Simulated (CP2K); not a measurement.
# CH4Si (SMILES C[SiH]) at BLYP-D3(BJ)/DZVP-MOLOPT-SR-GTH (core potential)

Aim: the vertical singlet–triplet gap of CH4Si at BLYP-D3(BJ)/DZVP-MOLOPT-SR-GTH (core potential), from 2 runs. 

The results are computed with CP2K 2026.2.

2 further runs of the same task are left out: 2 set aside as unsound or not needed.

**1. The system as given**

The species is CH4Si (6 atoms), meant as a singlet with charge 0. As SMILES, `C[SiH]`. The shape is that of a PBE0-D4/def2-TZVP optimisation.

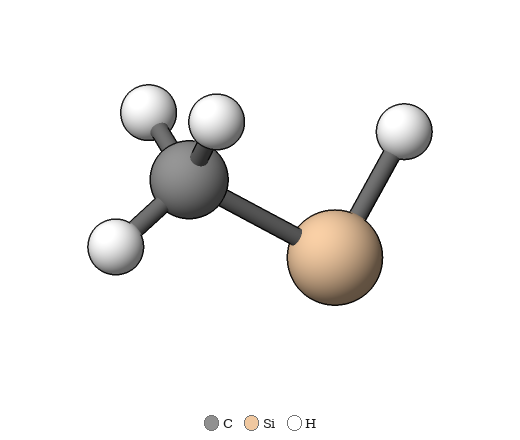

The structure, seen from a chosen angle (carbon grey, silicon light orange, hydrogen white).

**2. A single-point energy at BLYP-D3(BJ)/DZVP-MOLOPT-SR-GTH (core potential)**

gas.inp reads:

```
&GLOBAL
    PROJECT gas
    RUN_TYPE ENERGY
    PRINT_LEVEL MEDIUM
&END
&FORCE_EVAL
    METHOD QUICKSTEP
    &DFT
        BASIS_SET_FILE_NAME BASIS_MOLOPT
        POTENTIAL_FILE_NAME GTH_POTENTIALS
        CHARGE 0
        MULTIPLICITY 1
        &QS
            METHOD GPW
            EPS_DEFAULT 1.0E-10
        &END
        &MGRID
            CUTOFF 400
            REL_CUTOFF 50
            NGRIDS 4
        &END
        &POISSON
            PERIODIC NONE
            POISSON_SOLVER MULTIPOLE
        &END
        &SCF
            SCF_GUESS ATOMIC
            EPS_SCF 1.0E-06
            MAX_SCF 80
            ADDED_MOS 3
            &DIAGONALIZATION
                ALGORITHM STANDARD
            &END
            &MIXING
                METHOD PULAY_MIXING
                ALPHA 0.2
                NBUFFER 8
            &END
        &END
        &XC
            &XC_FUNCTIONAL BLYP
            &END
            &VDW_POTENTIAL
                POTENTIAL_TYPE PAIR_POTENTIAL
                &PAIR_POTENTIAL
                    TYPE DFTD3(BJ)
                    PARAMETER_FILE_NAME dftd3.dat
                    REFERENCE_FUNCTIONAL BLYP
                    R_CUTOFF 15
                &END
            &END
        &END
        &PRINT
            &MOMENTS
                PERIODIC F
                REFERENCE COM
                MAX_MOMENT 1
            &END
            &MO ON
                ENERGIES T
                OCCUPATION_NUMBERS T
                NDIGITS 6
                &EACH
                    QS_SCF 0
                &END
                ADD_LAST NUMERIC
            &END
            &HIRSHFELD OFF
            &END
        &END
    &END
    &SUBSYS
        &CELL
            ABC [angstrom] 9.1 9.9 9.5
            PERIODIC NONE
        &END
        &COORD
            C     -0.093500    -0.366000    -0.370300
            Si     0.917300     0.209800     1.122300
            H     -1.156900    -0.410100    -0.102200
            H      0.215000    -1.335600    -0.763000
            H     -0.024000     0.382000    -1.170800
            H      0.142200     1.520000     1.284000
        &END
        &TOPOLOGY
            &CENTER_COORDINATES
            &END
        &END
        &KIND C
            BASIS_SET DZVP-MOLOPT-SR-GTH-q4
            POTENTIAL GTH-BLYP-q4
        &END
        &KIND Si
            BASIS_SET DZVP-MOLOPT-SR-GTH-q4
            POTENTIAL GTH-BLYP-q4
        &END
        &KIND H
            BASIS_SET DZVP-MOLOPT-SR-GTH-q1
            POTENTIAL GTH-BLYP-q1
        &END
    &END
&END
```

On the command line:

```
$ OMP_NUM_THREADS=1 cp2k.psmp -i gas.inp > gas.out 2>&1
```

Standard output:

```text
CP2K| version string:                                       CP2K version 2026.2
[...]
 GLOBAL| Method name                                                        CP2K
[...]
 GLOBAL| Run type                                                         ENERGY
[...]
 DFT| Spin restricted Kohn-Sham (RKS) calculation                            RKS
 DFT| Multiplicity                                                             1
[...]
 DFT| Charge                                                                   0
[...]
 FUNCTIONAL| BECKE88:
 FUNCTIONAL| LYP:
[...]
 QS| Method:                                                                 GPW
[...]
 QS| Density cutoff [a.u.]:                                                200.0
[...]
 QS| Relative density cutoff [a.u.]:                                        25.0
[...]
                             - Atoms:                                          6
[...]
                             - Spherical basis functions:                     46
[...]
 Number of electrons:                                                         12
[...]
     1 NoMix/Diag. 0.20E+00    0.6     0.86609715       -11.2348161212 -1.12E+01
[...]
    13 Pulay/Diag. 0.20E+00    0.7     0.00000098       -11.8589249540 -2.21E-06
  *** SCF run converged in    13 steps ***
[...]
  Overlap energy of the core charge distribution:               0.00000079932050
  Self energy of the core charge distribution:                -29.25087732135594
  Core Hamiltonian energy:                                      8.38382392791696
  Hartree energy:                                              13.28195598342171
  Exchange-correlation energy:                                 -4.26668811561082
  Dispersion energy:                                           -0.00714022768454
  Total energy:                                               -11.85892495399214
[...]
                     Mulliken Population Analysis
 #  Atom  Element  Kind  Atomic population                           Net charge
       1     C        1          4.358428                             -0.358428
       2     Si       2          3.882213                              0.117787
       3     H        3          0.924248                              0.075752
       4     H        3          0.933843                              0.066157
       5     H        3          0.924626                              0.075374
       6     H        3          0.976643                              0.023357
 # Total charge                             12.000000                  0.000000
[...]
  Dipole moment [Debye]
    X= -0.4834709E+00 Y= -0.1719588E+00 Z= -0.6212976E+00  Total=      0.8058069
 ENERGY| Total FORCE_EVAL ( QS ) energy [hartree]            -11.858924953992135
[...]
```

Run time: 11 s. Hardware: 1 thread of Arm Neoverse V2, shared host; peak memory 1.2 GiB.

**3. The triplet**

molecule.inp reads:

```
&GLOBAL
 PROJECT molecule
 RUN_TYPE ENERGY
 PRINT_LEVEL MEDIUM
&END GLOBAL
&FORCE_EVAL
 METHOD QS
 &DFT
  BASIS_SET_FILE_NAME BASIS_MOLOPT
  POTENTIAL_FILE_NAME GTH_POTENTIALS
  MULTIPLICITY 3
  UKS T
  &QS
   METHOD GPW
   EPS_DEFAULT 1.0E-10
  &END QS
  &MGRID
   CUTOFF 400
   REL_CUTOFF 50
   NGRIDS 4
  &END MGRID
  &POISSON
   PERIODIC NONE
   POISSON_SOLVER MULTIPOLE
  &END POISSON
  &SCF
   SCF_GUESS ATOMIC
   EPS_SCF 1.0E-06
   MAX_SCF 50
   &OT
    MINIMIZER CG
    PRECONDITIONER FULL_SINGLE_INVERSE
   &END OT
   &OUTER_SCF
    EPS_SCF 1.0E-06
    MAX_SCF 10
   &END OUTER_SCF
  &END SCF
  &XC
   &XC_FUNCTIONAL BLYP
   &END XC_FUNCTIONAL
   &VDW_POTENTIAL
    POTENTIAL_TYPE PAIR_POTENTIAL
    &PAIR_POTENTIAL
     TYPE DFTD3(BJ)
     PARAMETER_FILE_NAME dftd3.dat
     REFERENCE_FUNCTIONAL BLYP
     R_CUTOFF 15
    &END PAIR_POTENTIAL
   &END VDW_POTENTIAL
  &END XC
  &PRINT
   &MOMENTS
    PERIODIC F
    REFERENCE COM
    MAX_MOMENT 1
   &END MOMENTS
   &MO_CUBES
    NLUMO 5
    NHOMO -1
    WRITE_CUBE F
   &END MO_CUBES
   &HIRSHFELD OFF
   &END HIRSHFELD
  &END PRINT
 &END DFT
 &SUBSYS
  &CELL
   ABC 9.1 9.9 9.5
   PERIODIC NONE
  &END CELL
  &COORD
   UNIT bohr
   C     -0.1766894    -0.6916398    -0.6997656
   Si     1.7334458     0.3964645     2.1208396
   H     -2.1862242    -0.7749767    -0.1931300
   H      0.4062911    -2.5239182    -1.4418610
   H     -0.0453534     0.7218754    -2.2124913
   H      0.2687191     2.8723837     2.4264083
  &END COORD
  &TOPOLOGY
   &CENTER_COORDINATES
   &END CENTER_COORDINATES
  &END TOPOLOGY
  &KIND C
   BASIS_SET DZVP-MOLOPT-SR-GTH-q4
   POTENTIAL GTH-BLYP-q4
  &END KIND
  &KIND Si
   BASIS_SET DZVP-MOLOPT-SR-GTH-q4
   POTENTIAL GTH-BLYP-q4
  &END KIND
  &KIND H
   BASIS_SET DZVP-MOLOPT-SR-GTH-q1
   POTENTIAL GTH-BLYP-q1
  &END KIND
 &END SUBSYS
&END FORCE_EVAL
```

On the command line:

```
$ OMP_NUM_THREADS=1 cp2k.psmp -i molecule.inp > molecule.out 2>&1
```

Standard output, shortened:

```text
CP2K| version string:                                       CP2K version 2026.2
[...]
 GLOBAL| Method name                                                        CP2K
[...]
 GLOBAL| Run type                                                         ENERGY
[...]
 DFT| Spin unrestricted (spin-polarized) Kohn-Sham calculation               UKS
 DFT| Multiplicity                                                             3
[...]
 DFT| Charge                                                                   0
[...]
 FUNCTIONAL| BECKE88:
 FUNCTIONAL| LYP:
[...]
 QS| Method:                                                                 GPW
[...]
 QS| Density cutoff [a.u.]:                                                200.0
[...]
 QS| Relative density cutoff [a.u.]:                                        25.0
[...]
                             - Atoms:                                          6
[...]
                             - Spherical basis functions:                     46
[...]
 Number of electrons:                                                          7
[...]
     1 OT CG       0.80E-01    1.3     0.09620556       -10.3586811572 -1.04E+01
[...]
    33 OT CG       0.24E+00    1.3     0.00000075       -11.8149833181 -8.10E-11
  *** SCF run converged in    33 steps ***
[...]
  Overlap energy of the core charge distribution:               0.00000079932074
  Self energy of the core charge distribution:                -29.25087732135594
  Core Hamiltonian energy:                                      8.36274191175790
  Hartree energy:                                              13.34378989864504
  Exchange-correlation energy:                                 -4.26349837879135
  Dispersion energy:                                           -0.00714022771095
  Total energy:                                               -11.81498331813456
[...]
                     Mulliken Population Analysis
 #  Atom  Element  Kind  Atomic population (alpha,beta) Net charge  Spin moment
       1     C        1         2.216138     2.114263    -0.330402     0.101875
       2     Si       2         2.854110     1.086955     0.058935     1.767154
       3     H        3         0.472480     0.449006     0.078513     0.023474
[...]
  Dipole moment [Debye]
    X= -0.4138750E-01 Y= -0.4845492E+00 Z= -0.3995554E+00  Total=      0.6294008
[...]
 HOMO - LUMO gap [eV] :    3.028033
 ENERGY| Total FORCE_EVAL ( QS ) energy [hartree]            -11.814983318134562
[...]
```

It took 69 s on 1 thread of Arm Neoverse V2, shared host; peak memory 0.95 GiB.

**4. What came out**

Level: BLYP-D3(BJ)/DZVP-MOLOPT-SR-GTH (core potential).

| quantity | value |
| --- | --- |
| singlet: total energy | -11.85892 Eh |
| singlet: dipole moment | 0.81 D |
| singlet: HOMO energy | -4.79 eV |
| singlet: LUMO energy | -2.91 eV |
| singlet: HOMO–LUMO gap | 1.88 eV |
| singlet: dispersion energy | -18.75 kJ/mol |
| triplet: total energy | -11.81498 Eh |
| triplet: dipole moment | 0.63 D |
| triplet: HOMO energy (highest over α and β) | -3.65 eV |
| triplet: dispersion energy | -18.75 kJ/mol |
| triplet: ⟨S²⟩ | 2.002 |
| vertical energy of the triplet above the singlet | 1.196 eV |

In words: At this shape the triplet lies 1.20 eV (115 kJ/mol) above the singlet.
